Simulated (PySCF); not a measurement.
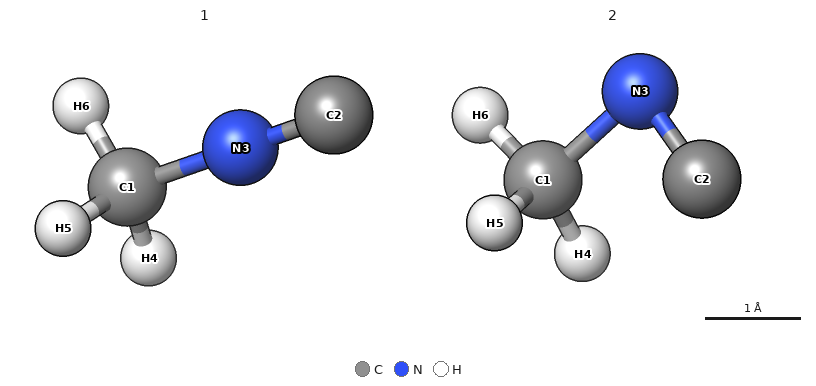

Two geometries of C₂H₃N (started from a transition state, displaced along its imaginary mode), drawn at one scale. One is the start of a relaxation, the other its converged end. Style: ball-and-stick. Shown at a tilt.

Theory: RKS PBE0-D4/def2-TZVP, density fitting in PySCF. 

Q: Which geometry has the lower energy?

A: Structure 1 is the relaxed one. After 23 geometry steps the energy has fallen by 191.7 kJ/mol. The largest move after the best rigid fit is that of C2, 0.80 Å. By element the largest moves are C 0.80 Å, N 0.62 Å, H 0.31 Å. Near-neighbour distances that change, for instance: C1–C2 1.953 → 2.574 Å, C2–N3 1.275 → 1.164 Å, C1–N3 1.444 → 1.409 Å, C1–H4 1.110 → 1.091 Å. Among the angles between lasting bonds that change: C1–N3–C2 91.6° → 180.0°, N3–C1–H6 99.7° → 109.9°, H4–C1–H5 111.5° → 109.1°.

Timing: the PBE0-D4/def2-TZVP run behind this (6 atoms in its input) took 1.8 min on 4 threads of Arm Neoverse V1. The host was shared with other jobs, which can slow a run.
